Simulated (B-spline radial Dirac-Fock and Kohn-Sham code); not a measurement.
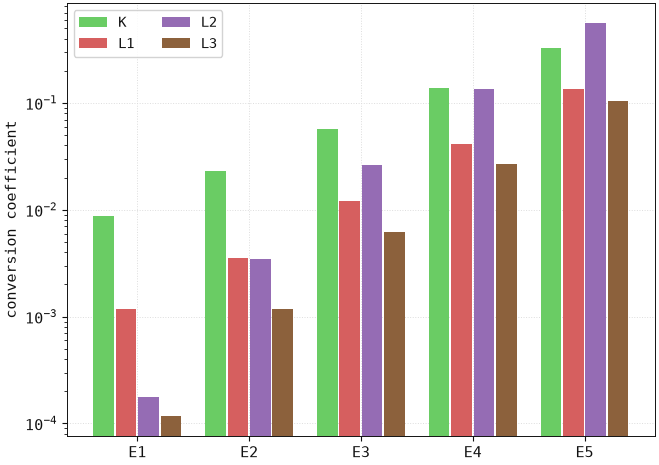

Internal conversion coefficients by shell for electric multipoles at a transition energy of 500 keV (K and L shells). Species: astatine (Z = 85). Computed with a B-spline radial code: a Dirac–Hartree–Slater potential of the neutral atom, no hole, surface-current nucleus.

How does the sum of the shells shown change with multipole order?

From 0.0102 for E1 to 1.13 for E5.
